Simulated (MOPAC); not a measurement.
# C2H6S2 (1,2-ethanedithiol) at PM6

What is the adiabatic ionisation energy of C2H6S2 (1,2-ethanedithiol) at PM6? 

The calculation is run with MOPAC 23.2.5.

16 further runs of the same task are left out: 2 that didn't finish, 14 set aside as unsound or not needed.

**1. Starting point**

C2H6S2: 10 atoms, total charge 0, spin state singlet. As SMILES, `SCCS`. All atoms were displaced at random from a relaxed shape. This is a higher conformer, about 10 kJ/mol above the lowest found by a separate search. The run starts from this shape.

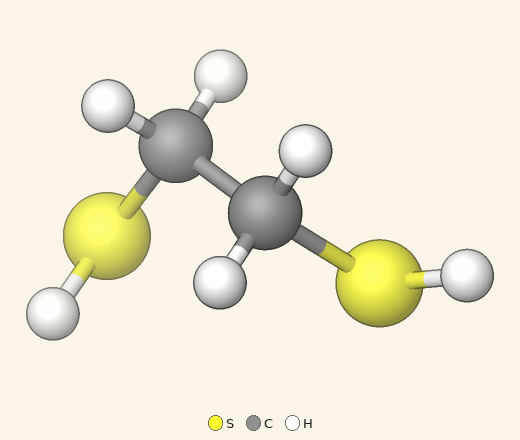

Viewed from a chosen angle; sulfur yellow, carbon grey, hydrogen white.

**2. A geometry optimisation at PM6**

Input file input.mop:

```
PM6 CYCLES=300 BONDS DISP GNORM=0.05 GRADIENTS EF AUX(PRECISION=6) THREADS=1
PM6 optimise

S     -1.345257     0.439729    -1.296619
C     -0.268229     0.637407     0.167842
C      0.306866    -0.705836     0.582833
S      1.188082    -1.570532    -0.732158
H     -2.168857     1.452639    -0.983196
H     -0.828415     1.029750     0.981709
H      0.531969     1.317757    -0.094319
H     -0.487149    -1.369864     0.853539
H      0.951455    -0.584308     1.429652
H      2.146114    -0.642522    -0.908856
```

On the command line:

```bash
$ mopac input.mop
```

input.out, cut to the lines that bear on the results:

```text
MOPAC v23.2.5
PM6 CALCULATION RESULTS
[...]
 *  GNORM      - EXIT WHEN GRADIENT NORM DROPS BELOW 0.050
[...]
           Empirical Formula: C2 H6 S2  =    10 atoms
      MOLECULAR POINT GROUP   :   C1
[...]
 CYCLE:     1 TIME:   0.008 TIME LEFT:  2.00D  GRAD.:    63.457 HEAT:  1.363652
[...]
 CYCLE:    75 TIME:   0.000 TIME LEFT:  2.00D  GRAD.:     0.045 HEAT: -2.014379
[...]
     SCF FIELD WAS ACHIEVED
[...]
                              SUM =         -2.01438 KCAL/MOL = FINAL HEAT OF FORMATION
          TOTAL ENERGY            =       -675.59417 EV
          ELECTRONIC ENERGY       =      -2253.79224 EV
          CORE-CORE REPULSION     =       1578.19807 EV
          COSMO AREA              =        125.72 SQUARE ANGSTROMS
          COSMO VOLUME            =        116.28 CUBIC ANGSTROMS
          GRADIENT NORM           =          0.04472          =       0.01414 PER ATOM
          IONIZATION POTENTIAL    =          9.021471 EV
          HOMO LUMO ENERGIES (EV) =         -9.021  0.321
          NO. OF FILLED LEVELS    =         13
          MOLECULAR WEIGHT        =         94.1894         POINT GROUP:  C1
[...]
                             CARTESIAN COORDINATES
   1    S       -1.655601971     0.467867341    -1.086764911
   2    C       -0.190232376     0.618463661     0.000597757
   3    C        0.209523618    -0.769322885     0.446109078
   4    S        1.426054287    -1.535447538    -0.674877610
   5    H       -2.025237948     1.764759103    -1.118390894
   6    H       -0.444687673     1.250944994     0.874010207
   7    H        0.619042724     1.141404740    -0.544660653
   8    H       -0.655931558    -1.469354659     0.484899479
   9    H        0.614591878    -0.751624944     1.477718118
  10    H        2.512298928    -0.804693127    -0.352342225
           Empirical Formula: C2 H6 S2  =    10 atoms
[...]
              NET ATOMIC CHARGES AND DIPOLE CONTRIBUTIONS
  ATOM NO.   TYPE          CHARGE      No. of ELECS.   s-Pop       p-Pop       d-Pop
    1          S          -0.234956        6.2350     1.92574     4.17626     0.13296
    2          C          -0.278778        4.2788     1.10520     3.17358
    3          C          -0.280614        4.2806     1.10286     3.17776
    4          S          -0.228951        6.2290     1.92444     4.17126     0.13325
    5          H           0.180705        0.8193     0.81930
    6          H           0.154123        0.8459     0.84588
    7          H           0.165908        0.8341     0.83409
    8          H           0.185074        0.8149     0.81493
    9          H           0.159697        0.8403     0.84030
   10          H           0.177793        0.8222     0.82221
 DIPOLE           X         Y         Z       TOTAL
 POINT-CHG.     0.713     2.167     1.872     2.951
 HYBRID         0.006     0.034     0.163     0.167
 SUM            0.718     2.201     2.036     3.083
[...]
 * JOB ENDED NORMALLY *
[...]
```

Wall time 0.4 s (1 thread of Arm Neoverse N1, shared host).

Step by step:

```csv
step,energy from the first frame kept (eV),largest force (eV/Å)
0,0.0000,1.2785
3,-0.1032,0.5460
6,-0.1154,0.1279
9,-0.1184,0.0525
12,-0.1218,0.1292
15,-0.1263,0.0995
18,-0.1344,0.1157
21,-0.1379,0.0496
24,-0.1389,0.0309
27,-0.1396,0.0223
30,-0.1398,0.0151
33,-0.1401,0.0233
36,-0.1412,0.1463
39,-0.1427,0.2077
42,-0.1437,0.0605
45,-0.1443,0.0630
48,-0.1450,0.0392
51,-0.1455,0.0218
54,-0.1461,0.0174
57,-0.1464,0.0086
60,-0.1465,0.0058
63,-0.1465,0.0022
66,-0.1465,0.0045
69,-0.1465,0.0016
72,-0.1465,0.0011
74,-0.1465,0.0014
```

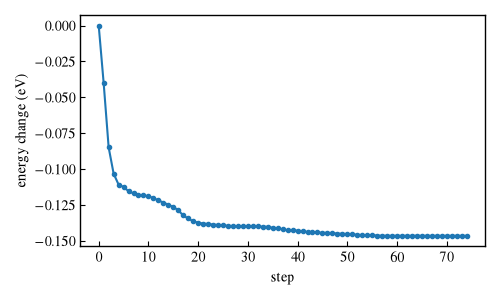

Energy along the run.

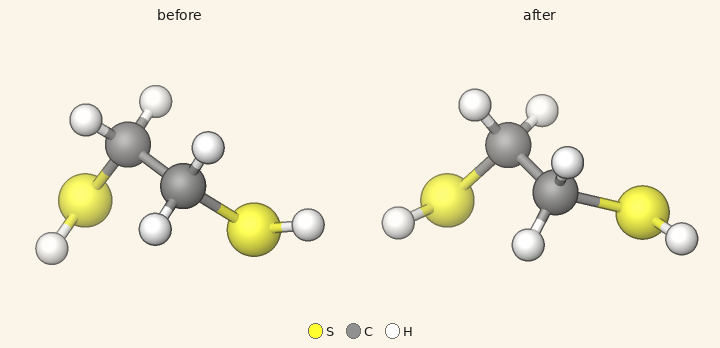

Before and after, at one scale.

After the run. Bond lengths: S1–C2 1.831 Å, C2–C3 1.511 Å, C3–S4 1.823 Å, S1–H5 1.349 Å, C2–H6 1.108 Å, C2–H7 1.107 Å, C3–H8 1.114 Å, C3–H9 1.108 Å, S4–H10 1.348 Å. Some angles: S1–C2–C3 108.1°, C2–C3–S4 112.4°, S1–C2–H6 109.3°, S1–C2–H7 109.4°, C3–C2–H6 110.6°, C3–C2–H7 112.7°, C2–S1–H5 98.9°, C2–C3–H8 112.4°, C2–C3–H9 110.9°, S4–C3–H8 106.0°.

(Continued in part 2 of 2.)
